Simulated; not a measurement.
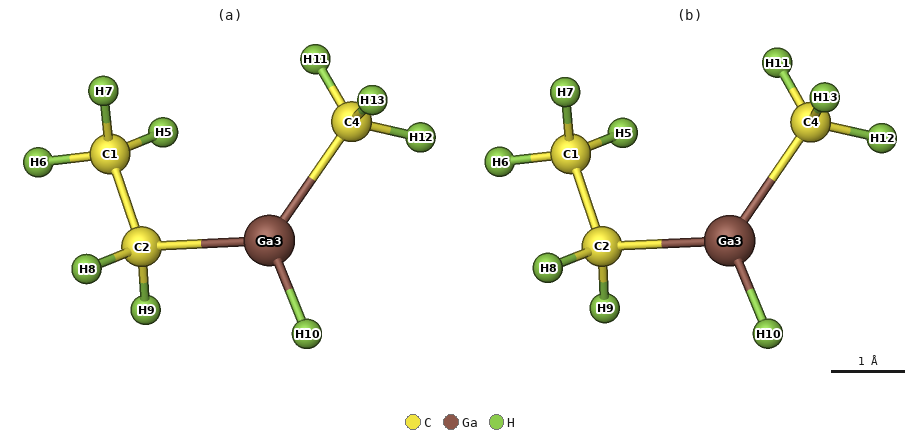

The structure of C$_{3}$H$_{9}$Ga before (left) and after (right) a relaxation, at one scale.

Style: ball-and-stick. Shown at a tilt.

The start comes from PBE-D4/def2-SVP.

The calculation used an electronic-structure code, RKS PBE0-D4/def2-TZVP.

Input
```yaml
crystal:
  periodic: [false, false, false]
  atoms:
    - {symbol: C, position_ang: [-1.433888, 1.068604, 0.103395]}
    - {symbol: C, position_ang: [-0.297839, 0.798966, 1.095961]}
    - {symbol: Ga, position_ang: [1.098819, -0.491583, 0.501808]}
    - {symbol: C, position_ang: [1.008885, -1.393578, -1.263176]}
    - {symbol: H, position_ang: [-1.991291, 0.142250, -0.149433]}
    - {symbol: H, position_ang: [-2.177437, 1.795344, 0.496600]}
    - {symbol: H, position_ang: [-1.056626, 1.481045, -0.856018]}
    - {symbol: H, position_ang: [0.230857, 1.740680, 1.368848]}
    - {symbol: H, position_ang: [-0.692325, 0.416697, 2.065184]}
    - {symbol: H, position_ang: [2.316125, -0.817005, 1.475926]}
    - {symbol: H, position_ang: [0.177012, -1.022869, -1.894855]}
    - {symbol: H, position_ang: [0.874129, -2.487305, -1.114077]}
    - {symbol: H, position_ang: [1.964081, -1.266046, -1.815362]}
basis:
  gaussian: {orbitals: def2-TZVP}
hamiltonian: {xc: pbe0, dispersion: d4}
relax: {f_tol: 0.005, max_steps: 150}
```

**Summarise the run.**

The largest move after the best rigid fit is that of H13, 0.11 Å. Largest moves by element: H 0.11 Å, Ga 0.02 Å, C 0.02 Å. Near-neighbour distances that change, for instance: C2–H8 1.114 → 1.097 Å, C1–H5 1.110 → 1.094 Å, C2–Ga3 1.992 → 1.979 Å, Ga3–C4 1.984 → 1.972 Å. Over 13 accepted moves (14 points after the start) the energy falls by 0.044 eV. The largest force component goes from 0.54 to 0.0012 eV/Å. The line search rejected the trial step at point 9 of the run, counted from 0. The forces were under the threshold at step 4 (counted from 0), but the run went on from there. The run took of the order of 2.6 core-minutes on a shared host.
